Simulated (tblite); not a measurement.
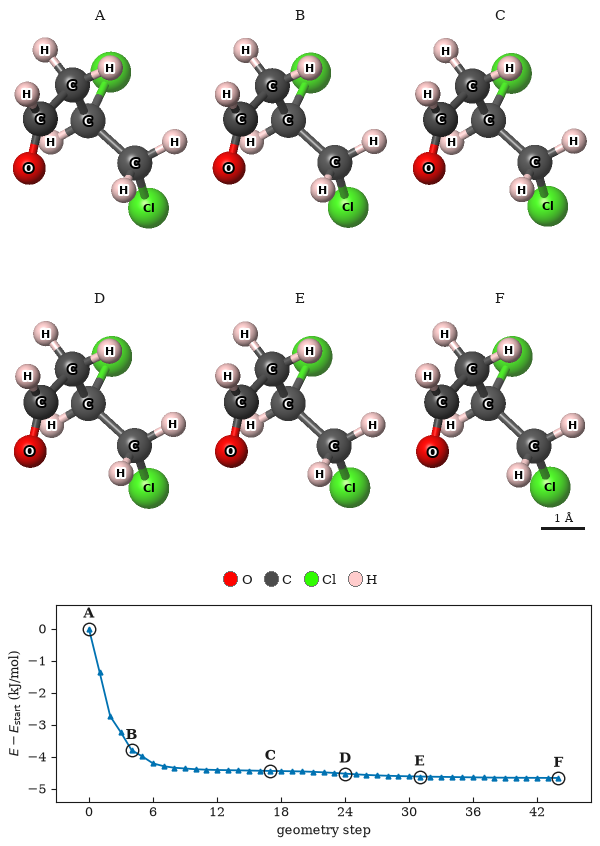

Frames of a relaxation of C4H6Cl2O, marked on the history of the run. A ball-and-stick model, seen from a free direction.

Level of theory: GFN2-xTB geometry optimisation, gas phase in tblite 0.8.0. 

> What happens along the run?

After 44 geometry steps the energy has fallen by 4.67 kJ/mol. The largest move after the best rigid fit is that of an H atom, 0.13 Å. Largest moves by element: H 0.13 Å, O 0.12 Å, Cl 0.11 Å, C 0.04 Å. Near-neighbour distances that change, for instance: C–Cl 1.820 → 1.794 Å, C–H 1.108 → 1.090 Å, C–C 1.541 → 1.527 Å, C–O 1.210 → 1.197 Å. Bond angles that change, for instance: H–C–H 107.6° → 110.7°, C–C–C 111.4° → 113.6°. From step 0 to 4: a Cl atom moves most (0.02 Å), energy −3.80 kJ/mol. From step 4 to 17: a Cl atom moves most (0.03 Å), energy −0.65 kJ/mol. From step 17 to 24: the O atom moves most (0.04 Å), energy −0.08 kJ/mol. From step 24 to 31: an H atom moves most (0.04 Å), energy −0.09 kJ/mol. From step 31 to 44: an H atom moves most (0.03 Å), energy −0.04 kJ/mol.

```
step  E − E(0), kJ/mol
   0              0.00
   1             -1.35
   2             -2.74
   3             -3.24
   4             -3.80
   5             -3.99
   6             -4.21
   7             -4.30
   8             -4.35
   9             -4.37
  10             -4.39
  12             -4.42
  14             -4.43
  15             -4.43
  17             -4.45
  19             -4.46
  21             -4.47
  23             -4.51
  24             -4.53
  26             -4.57
  28             -4.60
  30             -4.61
  31             -4.62
  33             -4.63
  35             -4.64
  37             -4.65
  39             -4.66
  40             -4.66
  42             -4.66
  44             -4.67
```
